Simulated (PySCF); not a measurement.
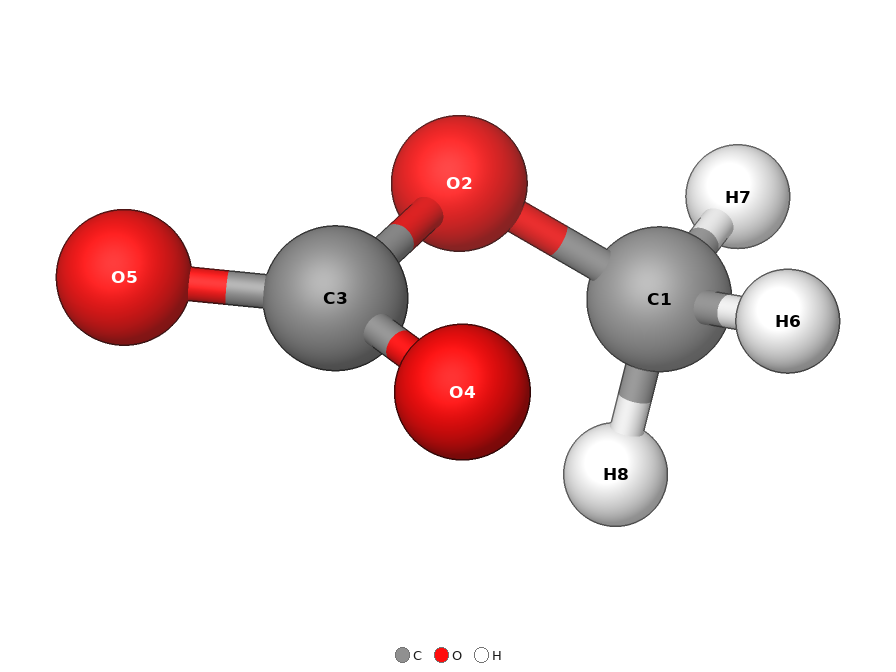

The species has charge −1 and is a spin singlet. Geometry: an image of a reaction path computed with GFN2-xTB, not a minimum. Method: B3LYP/pcJ-1 indirect spin-spin coupling, non-relativistic, gas phase (PySCF 2.14.0). Isotopes: 13C, 1H, 17O.

Give the spin–spin coupling constants of these pairs, with the number of bonds between them: C1/H6, C1/H7, C3/O5, O2/O4, O2/O5, O4/O5, H6/H8, H7/H8, C1/O5, C3/H8, C3/H6.

```csv
pair,bonds apart,J (Hz)
"C1, H6",1,143.3
"C1, H7",1,135.2
"C3, O5",1,20.7
"O2, O4",2,−2.4
"O2, O5",2,4.8
"O4, O5",2,−2.9
"H6, H8",2,−9.1
"H7, H8",2,−8.8
"C1, O5",3,−0.6
"C3, H8",3,0.9
"C3, H6",3,1.6
```

Time and hardware: the B3LYP/pcJ-1 indirect spin-spin coupling run behind this (8 atoms in its input) took 13 s on one thread of AMD EPYC 7B13, with a peak memory of 0.71 GiB. The host was shared with other jobs.
